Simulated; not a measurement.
# TaSi2N4 bilayer, AA': dipole of the cell against applied field, fitted and tested on a withheld row

System: TaSi2N4 bilayer, AA', 8 N, 4 Si and 2 Ta in the cell. Cell as run: a = 2.951, b = 2.951, c = 34.775 Å, angles 90.0, 90.0, 120.0°, 14 atoms. From the study “TaSi2N4 bilayer (AA') in a perpendicular field”.

Method: plane-wave DFT, PBE-D3(BJ), built-in PAW; response to a field along the normal, atoms held. The program's warnings: xc potential rough in thin density. There is no gap over 0.03 eV, with or without the field. For an open d or f shell that can be the fault of a semilocal functional without a Hubbard term. Spin-orbit coupling is left out, which matters for the bands of elements this heavy. The outer anions sit over the metal atoms, one of several polytypes of such layers and not the lowest for every compound.

Results; the value marked ? is withheld:

| applied field (V/Å) | dipole of the cell (e·Å) |
| --- | --- |
| -0.25 | -0.1851 |
| -0.03 | -0.0222 |
| 0 | 0.0000 |
| 0.03 | 0.0222 |
| 0.15 | ? |
| 0.25 | 0.1851 |

**Question.** Choose a law, fit it, and give the withheld dipole of the cell (applied field = 0.15 V/Å).

**Law.** In a weak field the induced dipole is proportional to the field, so the points should lie on a straight line whose intercept is the permanent dipole. In symbols, p = c0 + c1 F, with dipole of the cell in e·Å.

**Fit.** Least squares on 5 rows: the means are 0 for F and 0 for the value; the sums about the means are Sxx = 0.1268 and Sxy = 0.093882. So c1 = Sxy/Sxx = 0.740394 and c0 = 0 − c1 × 0 = 0.

| applied field (V/Å) | computed | fit | computed − fit |
| --- | --- | --- | --- |
| -0.25 | -0.1851 | -0.18510 | 0.00000 |
| -0.03 | -0.0222 | -0.02221 | 0.00001 |
| 0 | 0.0000 | 0.00000 | 0.00000 |
| 0.03 | 0.0222 | 0.02221 | -0.00001 |
| 0.25 | 0.1851 | 0.18510 | 0.00000 |

The slope, 0.74 e Å²/V, is the response of the cell; times 14.40 eV Å it is a polarisability volume α of 10.7 Å³. Over the cell's area of 7.544 Å², 4πα/A = 17.8 Å, which in a slab model is d (1 − 1/ε).

**Prediction.** At applied field = 0.15 V/Å the law predicts 0.11106 e·Å. The computed value is 0.1111 e·Å, within one unit of its last digit of the prediction. The row lies between fitted rows, so this is an interpolation. The miss is of the size of the rounding of the printed values.

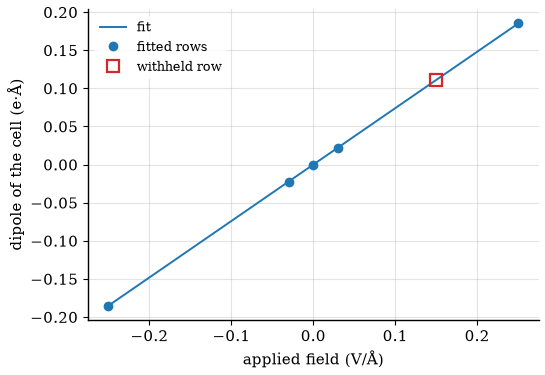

The rows, the fitted law and the withheld row.

Wall times in the study that this comes from, which may hold more runs than are used here (PBE-D3(BJ), spin-polarised, TaSi2N4, 14 atoms, k-mesh 18×18×1, cutoff 420 eV), all on 4 threads of AMD EPYC 9R45 (Zen 5), shared host:

| run | runs | wall time |
| --- | --- | --- |
| SCF, bands and DOS | 2 | 62 to 64 s each |
| SCF and bands | 4 | 39 to 42 s each |

[Hosts, paths, dates, database ids (printed as entryN), source tags and the programs' standing remarks are cut or masked in the printed files.]

[Maps of the electrostatic potential energy from the program leave out the sawtooth potential of an applied field or a dipole correction, so their vacuum need not be flat; planar profiles and work functions include it.]
